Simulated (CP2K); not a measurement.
**HF/3-21G run of SO3 (sulfur trioxide)**

Aim: the vertical electron affinity of SO3 (sulfur trioxide) at HF/3-21G, from 2 runs. 

Program for the calculation: CP2K 2026.2.

## (1) Starting point

The species is SO3 (4 atoms), meant as a singlet with charge 0. SMILES: `O=S(=O)=O`. Geometry: relaxed at PBE0-D4/def2-TZVP.

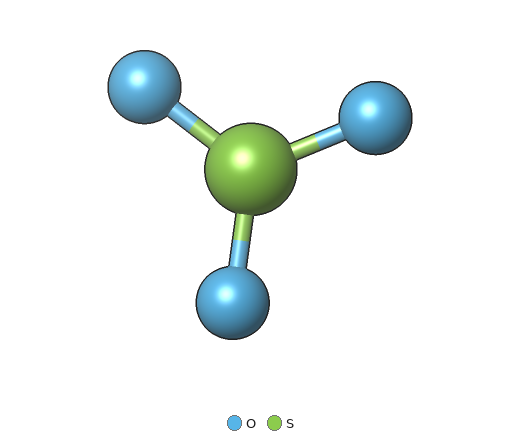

The structure, seen from a chosen angle (oxygen blue, sulfur green).

## (2) The energy at HF/3-21G

File calc.inp:

```
&global
   project_name calc
   run_type ENERGY
   print_level MEDIUM
&end global

&force_eval
   method Quickstep
   &dft
      basis_set_file_name ./3_21g.basis
      potential_file_name POTENTIAL
      charge 0
      multiplicity 1
      &qs
         method GAPW
         eps_default 1.0E-10
      &end qs
      &mgrid
         cutoff 280
         rel_cutoff 50
         ngrids 4
      &end mgrid
      &poisson
         periodic NONE
         poisson_solver WAVELET
      &end poisson
      &scf
         scf_guess ATOMIC
         eps_scf 1.0E-07
         max_scf 80
         added_mos 3
         &diagonalization
            algorithm STANDARD
         &end diagonalization
         &mixing
            method DIRECT_P_MIXING
            alpha 0.4
         &end mixing
      &end scf
      &xc
         &xc_functional NONE
         &end xc_functional
         &hf
            fraction 1
            &screening
               eps_schwarz 1.0E-10
               screen_on_initial_p F
            &end screening
            &interaction_potential
               potential_type COULOMB
            &end interaction_potential
            &memory
               max_memory 1050
            &end memory
         &end hf
      &end xc
      &print
         &moments
            periodic F
            reference COM
            max_moment 1
         &end moments
         &mo ON
            energies T
            occupation_numbers T
            ndigits 6
            &each
               qs_scf 0
            &end each
            add_last NUMERIC
         &end mo
         &lowdin ON
         &end lowdin
         &hirshfeld OFF
         &end hirshfeld
      &end print
   &end dft
   &subsys
      &cell
         abc [angstrom] 12.4 12.4 12.4
         periodic NONE
      &end cell
      &coord
         O      4.984745     5.351535     6.956935
         S      6.106325     6.036115     6.420175
         O      7.415255     5.708465     6.860675
         O      5.918935     7.048465     5.443065
      &end coord
      &kind O
         basis_set 3-21G
         potential ALL
         lebedev_grid 194
         radial_grid 100
      &end kind
      &kind S
         basis_set 3-21G
         potential ALL
         lebedev_grid 194
         radial_grid 100
      &end kind
   &end subsys
&end force_eval
```

On the command line:

```bash
OMP_NUM_THREADS=1 cp2k.psmp calc.inp > calc.out
```

The log of the run:

```text
CP2K| version string:                                       CP2K version 2026.2
[...]
 GLOBAL| Method name                                                        CP2K
[...]
 GLOBAL| Run type                                                         ENERGY
[...]
 DFT| Spin restricted Kohn-Sham (RKS) calculation                            RKS
 DFT| Multiplicity                                                             1
[...]
 DFT| Charge                                                                   0
[...]
 QS| Method:                                                                GAPW
[...]
 QS| Density cutoff [a.u.]:                                                140.0
[...]
 QS| Relative density cutoff [a.u.]:                                        25.0
[...]
                             - Atoms:                                          4
[...]
                             - Spherical basis functions:                     40
[...]
 Number of electrons:                                                         40
[...]
     1 P_Mix/Diag. 0.40E+00    1.6     0.48888098      -620.2225754380 -6.20E+02
[...]
    17 DIIS/Diag.  0.28E-07    0.9     0.00000002      -618.5604340487  0.00E+00
  *** SCF run converged in    17 steps ***
[...]
  Overlap energy of the core charge distribution:               0.00000539345694
  Self energy of the core charge distribution:               -390.67385281244566
  Core Hamiltonian energy:                                   -244.53560113881423
  Hartree energy:                                              66.27590841511804
  Exchange-correlation energy:                                  0.00000000000000
  Hartree-Fock Exchange energy:                               -49.74927005176082
[...]
                     Mulliken Population Analysis
 #  Atom  Element  Kind  Atomic population                           Net charge
       1     O        1          8.678414                             -0.678414
       2     S        2         13.964762                              2.035238
       3     O        1          8.678413                             -0.678413
       4     O        1          8.678411                             -0.678411
 # Total charge                             40.000000                 -0.000000
[...]
  Dipole moment [Debye]
    X=  0.1147308E-03 Y= -0.2524801E-03 Z= -0.3438900E-03  Total=      0.0004418
 ENERGY| Total FORCE_EVAL ( QS ) energy [hartree]           -618.560434048666480
[...]
```

Run time: 17 s. Hardware: 1 thread of Arm Neoverse V1, shared host; peak memory 0.72 GiB.

## (3) The doublet anion, same level

File run.inp:

```
&GLOBAL
  PROJECT run
  RUN_TYPE ENERGY
  PRINT_LEVEL MEDIUM
&END
&FORCE_EVAL
  METHOD Quickstep
  &DFT
    BASIS_SET_FILE_NAME ./3_21g.basis
    POTENTIAL_FILE_NAME POTENTIAL
    CHARGE -1
    MULTIPLICITY 2
    SPIN_POLARIZED T
    # Quickstep
    &QS
      METHOD GAPW
      EPS_DEFAULT 1.0E-10
    &END
    # real-space grids
    &MGRID
      CUTOFF 280
      REL_CUTOFF 50
      NGRIDS 4
    &END
    # isolated system
    &POISSON
      PERIODIC NONE
      POISSON_SOLVER WAVELET
    &END
    &SCF
      SCF_GUESS ATOMIC
      EPS_SCF 1.0E-07
      MAX_SCF 80
      ADDED_MOS 3
      &DIAGONALIZATION
        ALGORITHM STANDARD
      &END
      &MIXING
        METHOD DIRECT_P_MIXING
        ALPHA 0.4
      &END
    &END
    # functional
    &XC
      &XC_FUNCTIONAL NONE
      &END
      &HF
        FRACTION 1
        &SCREENING
          EPS_SCHWARZ 1.0E-10
        &END
        &MEMORY
          MAX_MEMORY 1050
        &END
      &END
    &END
    &PRINT
      &MOMENTS
        PERIODIC F
        REFERENCE COM
        MAX_MOMENT 1
      &END
      &MO ON
        ENERGIES T
        OCCUPATION_NUMBERS T
        NDIGITS 6
        &EACH
          QS_SCF 0
        &END
        ADD_LAST NUMERIC
      &END
      &LOWDIN ON
      &END
      &HIRSHFELD OFF
      &END
    &END
  &END
  &SUBSYS
    # box in angstrom
    &CELL
      ABC 12.4 12.4 12.4
      PERIODIC NONE
    &END
    &COORD
      O     -1.121570    -0.684610     0.536720
      S      0.000010    -0.000030    -0.000040
      O      1.308940    -0.327680     0.440460
      O     -0.187380     1.012320    -0.977150
    &END
    &TOPOLOGY
      &CENTER_COORDINATES
      &END
    &END
    &KIND O
      BASIS_SET 3-21G
      POTENTIAL ALL
      LEBEDEV_GRID 194
      RADIAL_GRID 100
    &END
    &KIND S
      BASIS_SET 3-21G
      POTENTIAL ALL
      LEBEDEV_GRID 194
      RADIAL_GRID 100
    &END
  &END
&END
```

On the command line:

```bash
OMP_NUM_THREADS=1 cp2k.psmp -i run.inp > run.out 2>&1
```

The log of the run:

```text
CP2K| version string:                                       CP2K version 2026.2
[...]
 GLOBAL| Method name                                                        CP2K
[...]
 GLOBAL| Run type                                                         ENERGY
[...]
 DFT| Spin unrestricted (spin-polarized) Kohn-Sham calculation               UKS
 DFT| Multiplicity                                                             2
[...]
 DFT| Charge                                                                  -1
[...]
 QS| Method:                                                                GAPW
[...]
 QS| Density cutoff [a.u.]:                                                140.0
[...]
 QS| Relative density cutoff [a.u.]:                                        25.0
[...]
                             - Atoms:                                          4
[...]
                             - Spherical basis functions:                     40
[...]
 Number of electrons:                                                         21
[...]
     1 P_Mix/Diag. 0.40E+00    1.9     0.28992942      -629.6563483226 -6.30E+02
[...]
    18 DIIS/Diag.  0.40E-07    1.2     0.00000008      -618.5704687442  1.14E-13
  *** SCF run converged in    18 steps ***
[...]
  Overlap energy of the core charge distribution:               0.00000539345694
  Self energy of the core charge distribution:               -390.67385281244566
  Core Hamiltonian energy:                                   -243.43274673789062
  Hartree energy:                                              65.63436425140804
  Exchange-correlation energy:                                  0.00000000000000
  Hartree-Fock Exchange energy:                               -50.31487705919731
[...]
  Ideal and single determinant S**2 :                    0.750000       0.760714
[...]
                     Mulliken Population Analysis
 #  Atom  Element  Kind  Atomic population (alpha,beta) Net charge  Spin moment
       1     O        1         4.502406     4.376794    -0.879200     0.125612
       2     S        2         7.492789     6.869617     1.637594     0.623171
       3     O        1         4.502404     4.376793    -0.879198     0.125611
       4     O        1         4.502401     4.376795    -0.879196     0.125606
 # Total charge and spin       21.000000    20.000000    -1.000000     1.000000
[...]
  Dipole moment [Debye]
    X=  0.4607647E-04 Y=  0.4171139E-03 Z=  0.3612935E-03  Total=      0.0005538
 ENERGY| Total FORCE_EVAL ( QS ) energy [hartree]           -618.570468744153345
[...]
```

It took 26 s on 1 thread of Arm Neoverse V1, shared host; peak memory 0.77 GiB.

## (4) Results

At HF/3-21G:

| quantity | value |
| --- | --- |
| singlet SO3: total energy | -618.56043 Eh |
| singlet SO3: dipole moment | 0.00 D |
| singlet SO3: HOMO energy | -14.80 eV |
| singlet SO3: LUMO energy | 0.35 eV |
| singlet SO3: HOMO–LUMO gap | 15.15 eV |
| doublet anion: total energy | -618.57047 Eh |
| doublet anion: HOMO energy (highest over α and β) | -0.90 eV |
| doublet anion: LUMO energy (lowest over α and β) | 10.39 eV |
| doublet anion: ⟨S²⟩ | 0.761 |
| vertical electron affinity (to the doublet anion) | 0.273 eV |

In words: At fixed nuclei the extra electron is bound by 0.27 eV (6.3 kcal/mol). The basis has no diffuse functions, so the error can pass this value. Mulliken charges (singlet SO3) run from -0.68 on O1 to +2.04 on S2.
